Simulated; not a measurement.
```sh
dft run in.yaml --threads 2 --pin off --events-out ev --progress --plain --max-ram 4352MiB
```

```yaml
crystal:
  periodic: [false, false, false]
  atoms:
    - {symbol: S, position_ang: [0.104929, -1.550278, 1.464918]}
    - {symbol: C, position_ang: [0.050958, -0.876834, -0.114158]}
    - {symbol: C, position_ang: [-0.012175, 0.382693, -0.440755]}
    - {symbol: S, position_ang: [0.177274, 1.886630, -0.880033]}
    - {symbol: H, position_ang: [0.045381, -1.560508, -0.967697]}
    - {symbol: H, position_ang: [0.129914, -2.825514, 1.041500]}
    - {symbol: H, position_ang: [-1.129451, 2.272106, -0.969152]}
basis:
  gaussian: {orbitals: def2-TZVPP}
total_charge: 1
hamiltonian: {xc: pbe, dispersion: d4}
```

Describe the molecule in this file.

Formula C2H3S2(+). The point group is C1. Coordination, clear cases only: 2 S bent; 1 C trigonal planar.

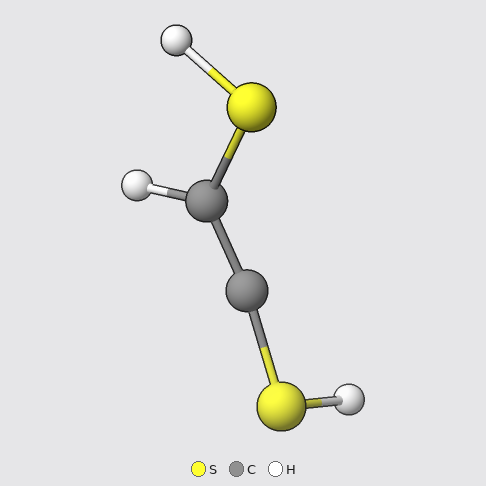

The PBE-D4/def2-TZVPP run behind this (7 atoms in its input) took 2.1 s (wall time) on 2 threads of Arm Neoverse V2. The host was shared, and the program was a development build.
